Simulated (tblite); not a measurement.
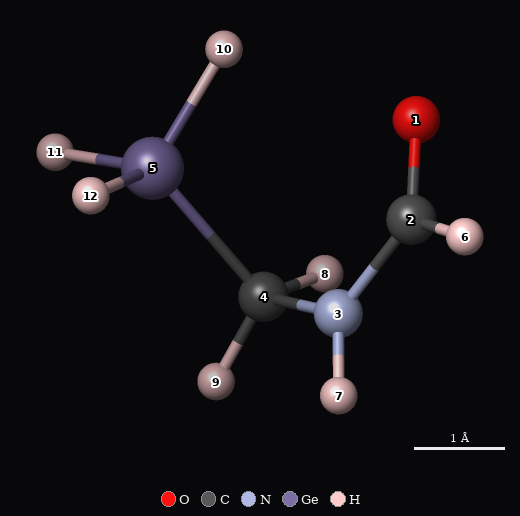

Fig. 1: The structure as given in the input (ball-and-stick view, seen at a tilt; atoms are numbered from 1 in the order of the input). Sticks mark near contacts. Bond lengths as drawn: C–Ge 1.95 Å, C–H 1.08 to 1.11 Å, C–N 1.42 to 1.46 Å, C–O 1.23 Å, Ge–H 1.55 to 1.57 Å and H–N 1.04 Å.

# Run report: C2H7GeNO, geometry relaxation (part 1 of 2)

System: C2H7GeNO, SMILES O=CN[CH2][GeH3].
Method: GFN2-xTB geometry optimisation, gas phase (tblite 0.8.0).

It belongs to a series of runs on one base structure; here: constitutional isomer.

What the program printed
```
step      E/eV     max force
  0    -455.27557    2.844
  1    -455.48765    1.875
  2    -455.56108    1.572
  3    -455.62281    0.524
  4    -455.65989    0.502
  5    -455.68489    0.505
  6    -455.69963    0.353
  7    -455.70643    0.298
  8    -455.71499    0.246
  9    -455.72262    0.304
 10    -455.72856    0.196
 11    -455.73306    0.184
 12    -455.73828    0.207
 13    -455.74462    0.249
 14    -455.75031    0.231
 15    -455.75425    0.157
 16    -455.75725    0.150
 17    -455.76016    0.166
 18    -455.76343    0.173
 19    -455.76660    0.175
 20    -455.76939    0.177
 21    -455.77207    0.187
 22    -455.77478    0.155
 23    -455.77748    0.160
 24    -455.78028    0.166
 25    -455.78346    0.200
 26    -455.78741    0.263
 27    -455.79221    0.247
 28    -455.79735    0.204
 29    -455.80257    0.229
 30    -455.80890    0.288
 31    -455.81805    0.420
 32    -455.83092    0.395
 33    -455.84623    0.413
 34    -455.81533    1.868
 35    -455.86621    0.302
 36    -455.87485    0.273
 37    -455.90111    0.645
 38    -455.91718    0.298
 39    -455.93187    0.256
 40    -455.93352    0.305
 41    -455.93669    0.144
 42    -455.93831    0.133
 43    -455.94289    0.135
 44    -455.94443    0.170
 45    -455.94727    0.194
 46    -455.94891    0.157
 47    -455.94994    0.077
 48    -455.95032    0.050
 49    -455.95060    0.045
 50    -455.95099    0.070
 51    -455.95150    0.076
 52    -455.95200    0.076
 53    -455.95232    0.042
 54    -455.95249    0.029
 55    -455.95261    0.028
 56    -455.95275    0.048
 57    -455.95288    0.048
 58    -455.95299    0.030
 59    -455.95307    0.022
 60    -455.95314    0.029
 61    -455.95323    0.029
 62    -455.95333    0.030
 63    -455.95342    0.026
 64    -455.95348    0.021
 65    -455.95355    0.028
 66    -455.95365    0.034
 67    -455.95379    0.050
 68    -455.95394    0.054
 69    -455.95406    0.037
 70    -455.95414    0.029
 71    -455.95423    0.029
 72    -455.95436    0.040
 73    -455.95455    0.048
 74    -455.95477    0.048
 75    -455.95503    0.063
 76    -455.95537    0.101
 77    -455.95582    0.098
 78    -455.95627    0.160
 79    -455.95667    0.055
 80    -455.95691    0.060
 81    -455.95713    0.040
 82    -455.95733    0.047
 83    -455.95764    0.034
 84    -455.95786    0.043
 85    -455.95786    0.102
 86    -455.95804    0.043
 87    -455.95811    0.027
 88    -455.95824    0.020
 89    -455.95847    0.024
 90    -455.95859    0.030
 91    -455.95865    0.018
 92    -455.95868    0.011
 93    -455.95869    0.016
 94    -455.95871    0.011
 95    -455.95872    0.009
```

Trajectory as extended XYZ (Å, eV, eV/Å), 18 of the 96 frames kept, from step=0 to step=95
```
12
Properties=species:S:1:pos:R:3:forces:R:3 step=0 energy=-455.27557
O     1.1004    1.5533   -0.7942    0.6220  -1.3980   1.1510
C     1.6015    0.7847    0.0271   -2.2960  -1.2080  -1.1660
N     1.0541   -0.5024    0.2985    1.9460   1.6190   0.5020
C    -0.1487   -0.9886   -0.3804    0.8430  -0.4010   0.2350
Ge   -1.5545    0.2719    0.0886   -0.8850   1.4280  -0.0970
H     2.4915    1.0968    0.5614    0.2160  -0.5240   0.4180
H     1.5322   -1.0981    1.0045   -0.5690   0.7170  -0.9070
H     0.0841   -1.0002   -1.4513   -0.2860  -0.0380   0.0470
H    -0.3935   -2.0292   -0.0650    0.4090   0.6890  -0.1080
H    -1.2363    1.6523   -0.5565   -0.5310  -0.8380   0.4310
H    -2.9442   -0.2218   -0.3985    0.5300   0.1940   0.2640
H    -1.5854    0.4807    1.6398    0.0020  -0.2400  -0.7690
12
Properties=species:S:1:pos:R:3:forces:R:3 step=6 energy=-455.69963
O     1.0693    1.4878   -0.7885    0.0040   0.1350  -0.0460
C     1.5731    0.7430    0.0162   -0.0500  -0.2610   0.0390
N     1.0996   -0.4813    0.2865    0.1840  -0.0200   0.0850
C    -0.1129   -0.9394   -0.3590    0.0730  -0.1770  -0.0460
Ge   -1.5765    0.3216    0.0736    0.0960   0.0530  -0.1450
H     2.4744    0.9991    0.5944    0.0920   0.0000   0.0130
H     1.5391   -1.0624    0.9802    0.0170  -0.0190  -0.0160
H     0.0595   -0.9904   -1.4366   -0.0370   0.1410  -0.0790
H    -0.3259   -1.9594   -0.0440   -0.0030  -0.0010   0.1730
H    -1.3084    1.6252   -0.5356   -0.2370   0.2480  -0.0830
H    -2.8961   -0.2014   -0.3690   -0.1030  -0.0900  -0.0280
H    -1.5939    0.4569    1.5558   -0.0370  -0.0080   0.1340
12
Properties=species:S:1:pos:R:3:forces:R:3 step=11 energy=-455.73306
O     1.0691    1.4779   -0.7752   -0.0180   0.0080   0.0560
C     1.5840    0.7235    0.0167    0.0460  -0.0130   0.0350
N     1.1254   -0.5027    0.2792    0.0670  -0.0150  -0.0400
C    -0.0922   -0.9463   -0.3598   -0.1360   0.0910   0.0410
Ge   -1.5656    0.3437    0.0482   -0.0380  -0.0020   0.0620
H     2.4860    0.9729    0.5955    0.1330   0.0810  -0.0140
H     1.5583   -1.0729    0.9850    0.0000  -0.0610  -0.0170
H     0.0505   -0.9622   -1.4460    0.0560  -0.1420   0.1020
H    -0.3129   -1.9508    0.0010   -0.0770   0.0380  -0.1360
H    -1.3983    1.6845   -0.5532   -0.1400  -0.0160   0.0070
H    -2.8977   -0.2188   -0.3677    0.1060  -0.0260  -0.0140
H    -1.6055    0.4505    1.5503    0.0010   0.0580  -0.0830
12
Properties=species:S:1:pos:R:3:forces:R:3 step=17 energy=-455.76016
O     1.0613    1.4771   -0.7271   -0.0070  -0.0380   0.1290
C     1.6127    0.7083    0.0293    0.0350   0.1620   0.0110
N     1.1613   -0.5262    0.2674   -0.1000  -0.0170   0.0140
C    -0.0885   -0.9249   -0.3477    0.1210  -0.0040  -0.0420
Ge   -1.5604    0.3687    0.0357   -0.0420   0.0550   0.0580
H     2.5388    0.9711    0.5778   -0.0790  -0.1070  -0.0850
H     1.5726   -1.1088    0.9769    0.0280  -0.0190  -0.0290
H     0.0585   -0.9883   -1.4268    0.0130   0.0420  -0.1140
H    -0.3459   -1.9235   -0.0035   -0.0660  -0.0190   0.1130
H    -1.5308    1.7232   -0.5648    0.0390  -0.0480  -0.0150
H    -2.8620   -0.2572   -0.3769    0.0480  -0.0780  -0.0100
H    -1.6163    0.4797    1.5337    0.0100   0.0710  -0.0290
12
Properties=species:S:1:pos:R:3:forces:R:3 step=22 energy=-455.77478
O     1.0355    1.4959   -0.6618   -0.0370   0.1010   0.0400
C     1.6170    0.7080    0.0479   -0.0620  -0.1410   0.0200
N     1.1649   -0.5316    0.2713    0.0210   0.0180  -0.0310
C    -0.0787   -0.9142   -0.3561   -0.1190   0.0050   0.0600
Ge   -1.5559    0.3840    0.0335    0.0370  -0.0290  -0.1050
H     2.5702    0.9349    0.5491    0.0400   0.0170   0.0410
H     1.5929   -1.1391    0.9515    0.0190   0.0110  -0.1000
H     0.0703   -0.9951   -1.4401   -0.0250   0.0120   0.1300
H    -0.3861   -1.8893    0.0232    0.0730  -0.0040  -0.0360
H    -1.5929    1.7267   -0.5818    0.0560   0.0330  -0.0890
H    -2.8175   -0.3154   -0.3851   -0.0190  -0.0310   0.0370
H    -1.6184    0.5346    1.5223    0.0180   0.0090   0.0330
12
Properties=species:S:1:pos:R:3:forces:R:3 step=28 energy=-455.79735
O     0.9829    1.5621   -0.5162    0.0080  -0.0730   0.0630
C     1.6022    0.7100    0.0828    0.0020   0.1220   0.0650
N     1.1552   -0.5311    0.2640    0.0610  -0.0380   0.0630
C    -0.1005   -0.9031   -0.3309    0.0160  -0.0360  -0.0840
Ge   -1.5572    0.4077    0.0074   -0.0720   0.0020   0.1210
H     2.5955    0.8842    0.5251    0.0400   0.0850   0.0400
H     1.6432   -1.1873    0.8470    0.1080  -0.0670  -0.0210
H     0.0529   -0.9981   -1.4066   -0.0770  -0.0490  -0.1830
H    -0.4024   -1.8782    0.0456   -0.0070  -0.0310   0.0650
H    -1.5922    1.7218   -0.6787   -0.0460  -0.1170  -0.0710
H    -2.7772   -0.4054   -0.3643   -0.0110   0.1850   0.0560
H    -1.6012    0.6167    1.4987   -0.0200   0.0160  -0.1130
12
Properties=species:S:1:pos:R:3:forces:R:3 step=34 energy=-455.81533
O     0.8573    1.6659   -0.0956    0.9760  -1.4840   0.5790
C     1.5809    0.7223    0.2437   -0.5620   0.8980  -0.4840
N     1.1774   -0.5559    0.2592    0.4950  -0.3500  -0.2380
C    -0.1141   -0.9095   -0.3185    0.2870  -0.0820   0.1280
Ge   -1.5477    0.4408   -0.0313    0.1570   0.1700  -0.0260
H     2.6573    0.8724    0.5299   -0.6710  -0.0560   0.0050
H     1.8432   -1.3163    0.5154   -0.8030   0.9250  -0.3820
H    -0.0663   -1.0592   -1.4129    0.3630  -0.0410   0.3130
H    -0.4148   -1.8600    0.1279   -0.0600   0.0520  -0.0540
H    -1.6287    1.5767   -0.9971    0.0240  -0.1580   0.1410
H    -2.7611   -0.4171   -0.2465   -0.2160  -0.0140  -0.0220
H    -1.5821    0.8395    1.3997    0.0110   0.1410   0.0400
12
Properties=species:S:1:pos:R:3:forces:R:3 step=39 energy=-455.93187
O     0.8053    1.6561    0.0866    0.0390  -0.2420   0.0750
C     1.5507    0.7201    0.2956   -0.0750   0.1030  -0.1300
N     1.1990   -0.5605    0.1865    0.0710   0.0770   0.0310
C    -0.1036   -0.9207   -0.3084   -0.0610  -0.0980  -0.0520
Ge   -1.5245    0.4479   -0.0312   -0.1230   0.0080   0.0260
H     2.6056    0.8619    0.5781    0.0070   0.0420   0.1000
H     1.8778   -1.2959    0.3232   -0.0280   0.0890  -0.0130
H    -0.0355   -1.1038   -1.3855   -0.0170  -0.1070  -0.0800
H    -0.4144   -1.8536    0.1632    0.0190  -0.0440   0.0210
H    -1.5952    1.4591   -1.1169    0.0360   0.0710   0.0940
H    -2.8004   -0.3768   -0.1860    0.1080   0.0420   0.0380
H    -1.5636    0.9655    1.3687    0.0240   0.0590  -0.1100
12
Properties=species:S:1:pos:R:3:forces:R:3 step=45 energy=-455.94727
O     0.7667    1.6400    0.1538    0.0120   0.0990  -0.0710
C     1.5391    0.7201    0.3059   -0.0500  -0.0930   0.1630
N     1.2039   -0.5604    0.1576    0.0470   0.0210  -0.0670
C    -0.1044   -0.9416   -0.3177   -0.0100   0.0000  -0.0150
Ge   -1.5201    0.4498   -0.0425    0.0210  -0.0120   0.0550
H     2.5876    0.8717    0.6229   -0.0930   0.0090  -0.0510
H     1.9011   -1.2803    0.2568    0.0420  -0.0480  -0.0010
H    -0.0486   -1.1577   -1.3920   -0.0170  -0.0360   0.0090
H    -0.3998   -1.8679    0.1814    0.0040   0.0420   0.0130
H    -1.5778    1.4596   -1.1290    0.0050   0.0210   0.0180
H    -2.7983   -0.3662   -0.1516    0.0300   0.0050  -0.0230
H    -1.5484    1.0323    1.3284    0.0100  -0.0100  -0.0300
12
Properties=species:S:1:pos:R:3:forces:R:3 step=50 energy=-455.95099
O     0.7631    1.6412    0.1512   -0.0160  -0.0280   0.0060
C     1.5288    0.7165    0.3171    0.0210   0.0500  -0.0440
N     1.2090   -0.5627    0.1415   -0.0060   0.0020  -0.0170
C    -0.1029   -0.9445   -0.3222    0.0130   0.0010   0.0030
Ge   -1.5141    0.4500   -0.0439    0.0250   0.0380   0.0080
H     2.5746    0.8735    0.6279    0.0020   0.0020   0.0380
H     1.9075   -1.2815    0.2545   -0.0150   0.0030  -0.0060
H    -0.0562   -1.1745   -1.3930   -0.0090  -0.0220  -0.0150
H    -0.3972   -1.8627    0.1894   -0.0230  -0.0070   0.0290
H    -1.5801    1.4740   -1.1167    0.0060  -0.0060  -0.0060
H    -2.7871   -0.3683   -0.1536   -0.0080  -0.0110  -0.0230
H    -1.5442    1.0383    1.3217    0.0100  -0.0210   0.0270
12
Properties=species:S:1:pos:R:3:forces:R:3 step=56 energy=-455.95275
O     0.7557    1.6396    0.1392    0.0200  -0.0130   0.0120
C     1.5257    0.7192    0.3106   -0.0090  -0.0020   0.0070
N     1.2132   -0.5608    0.1241   -0.0040   0.0080   0.0020
C    -0.1024   -0.9472   -0.3254    0.0010   0.0000   0.0020
Ge   -1.5059    0.4556   -0.0422   -0.0290  -0.0230  -0.0300
H     2.5631    0.8795    0.6471    0.0010   0.0030  -0.0110
H     1.9073   -1.2806    0.2549   -0.0030   0.0110  -0.0080
H    -0.0662   -1.1930   -1.3936   -0.0070  -0.0050   0.0130
H    -0.3972   -1.8573    0.2025    0.0000   0.0120   0.0080
H    -1.5734    1.4832   -1.1108    0.0000   0.0080  -0.0030
H    -2.7825   -0.3632   -0.1649    0.0220   0.0120  -0.0030
H    -1.5362    1.0245    1.3325    0.0080  -0.0130   0.0100
```

The GFN2-xTB geometry optimisation behind this (12 atoms in its input) took 0.66 s on one thread of Arm Neoverse N1, with a peak memory of 0.18 GiB. The host was shared with other jobs.
